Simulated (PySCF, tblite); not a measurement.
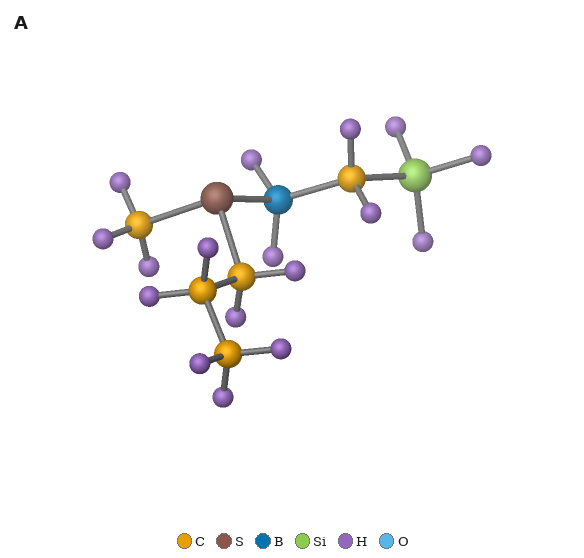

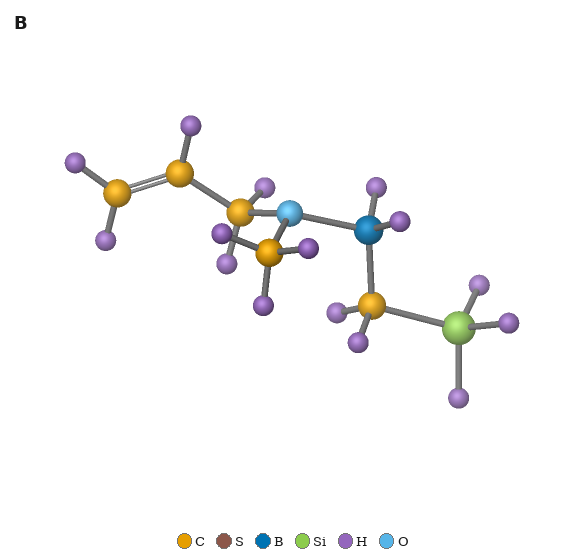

Two related species, optimised with GFN2-xTB; properties computed with PySCF 2.14.0. Both: charge 0, singlet.

Question. What are A and B?

Answer. A is C5H17BSSi (CCC[S@+](C)[BH2-]C[SiH3]), B is C5H15BOSi (C=CC[O+](C)[BH2-]C[SiH3]).

Compare them. With PBE0/pcSseg-1: dipole moment (D), HOMO–LUMO gap (eV), HOMO energy (Kohn–Sham orbital) (eV), shielding of Si (ppm), Hirshfeld charge of Si (e), IAO charge of Si (e). With GFN2-xTB: mean Si–C length (Å), mean Si–H length (Å).

```tsv
quantity	A	B
dipole moment (D)	5.87	5.72
HOMO–LUMO gap (eV)	7.95	7.14
HOMO energy (Kohn–Sham orbital) (eV)	−7.63	−7.75
shielding of Si (ppm)	422.0	426.1
Hirshfeld charge of Si (e)	0.30	0.31
IAO charge of Si (e)	0.62	0.62
mean Si–C length (Å)	1.892	1.891
mean Si–H length (Å)	1.468	1.468
```

Each is one conformer, and GFN2-xTB frequency runs at these geometries show minima.

The geometry is semi-empirical. Around B, Si such bond lengths and angles can be off by a tenth of an ångström or more and by several degrees, and values that hang on the shape move with them.

Wall-clock times with 23 to 25 atoms in the input: PBE0/pcSseg-1 NMR shielding in PySCF (2 runs), 83 s to 1.7 min each. They ran on one thread of Arm Neoverse N1. Each time covers all that its run computed. The hosts were shared with other jobs.
